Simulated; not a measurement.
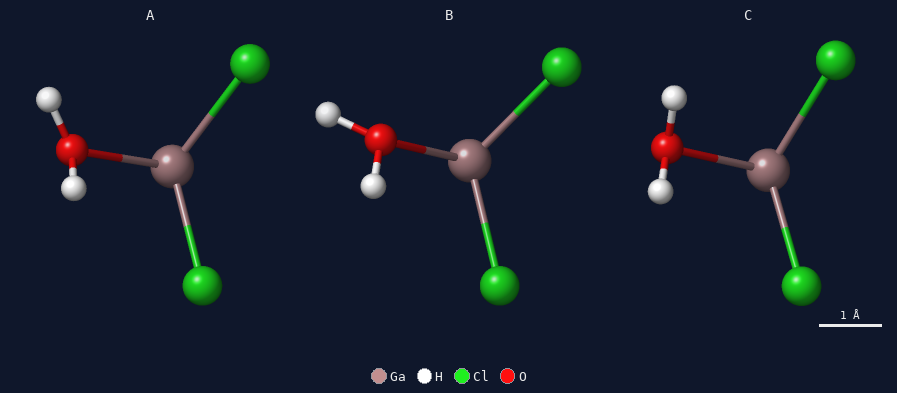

3 geometries from one relaxation of GaH₂OCl₂ (multiplicity 2), in shuffled order. Style: ball-and-stick. Shown at a tilt.

The run was meant to prepare an end point of a later path (reaction) calculation, from a guessed geometry; whether the relaxed structure still is that end point isn't judged here.

Method: UHF/def2-SVP. Settings: collinear spin; force threshold 0.03 eV/Å; at most 50 steps.

Order the frames from highest to lowest energy.

Answer. B, A, C. They are steps 0, 10, 17, at +2.74 kcal/mol, +0.88 kcal/mol relative to the last. The energy falls by 2.74 kcal/mol in 13 accepted moves (17 points after the start). The largest force component goes from 0.83 to 0.013 eV/Å. The line search rejected the trial steps at points 4, 7, 12, 16 of the run, counted from 0. The forces were under the threshold at step 15 (counted from 0), but the run went on from there. An H atom moves most after the best rigid fit: 0.90 Å. Largest moves by element: H 0.90 Å, Cl 0.43 Å, O 0.38 Å, Ga 0.19 Å. Some distances before and after: Ga–O 2.146 → 2.167 Å, Cl–Ga 2.191 → 2.209 Å, H–O 0.969 → 0.951 Å. Bond angles that change, for instance: Ga–O–H 121.2° → 112.2°, Cl–Ga–O 100.5° → 92.2°, H–O–H 109.9° → 107.8°. Cost: 28 s on 2 threads of Intel(R) Xeon(R) Platinum 8375C CPU @ 2.90GHz (Ice Lake), with other jobs on the host, peak memory 0.26 GiB.

Limits of the set-up: Hartree-Fock leaves out electron correlation.
